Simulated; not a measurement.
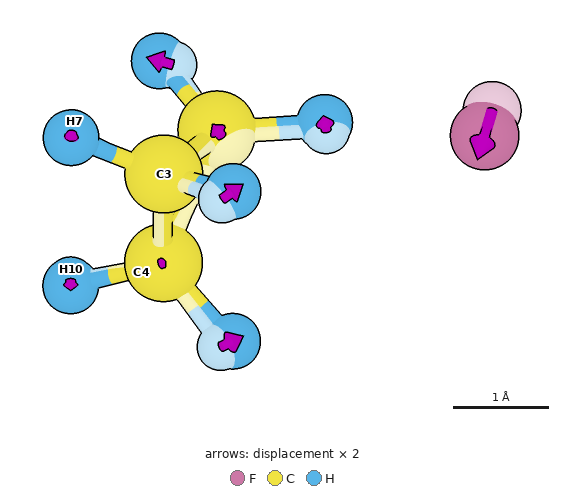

This is a relaxation of C3H6F (charge −1) (coarse preliminary run). The starting structure is drawn faded, the final one solid; purple arrows show the displacements, 2 times their true length. The two geometries are superimposed by the best rigid fit.

Style: ball-and-stick. Shown from a free direction.

Level of theory: RKS PBE-D4/def2-SVPD. (force threshold 0.03 eV/Å; at most 250 steps)

> Which element moves most?

Fluorine: up to 0.34 Å, against 0.16 Å for hydrogen.

> Describe the change and its energy.

The atom that moves furthest after the best rigid fit is the F atom (0.34 Å). Largest moves by element: F 0.34 Å, H 0.16 Å, C 0.10 Å. Near-neighbour distances that change, for instance: C–H 1.101 → 1.139 Å, C–H 1.080 → 1.102 Å, C–C 1.495 → 1.512 Å. Among the angles between lasting bonds that change: H–C–H 113.9° → 118.3°, C–C–H 119.0° → 116.0°. Over 4 geometry steps the energy falls by 0.081 eV. The largest force component goes from 0.86 to 0.03 eV/Å.

Time and hardware: the run behind this (10 atoms in its input) needed 5.5 s of wall time on 4 threads of Arm Neoverse V2. Launch command: `dft run in.yaml --threads 4 --pin off --events-out ev --progress --plain --max-ram 9574MiB`. The host was shared with other jobs. The program was a development build.
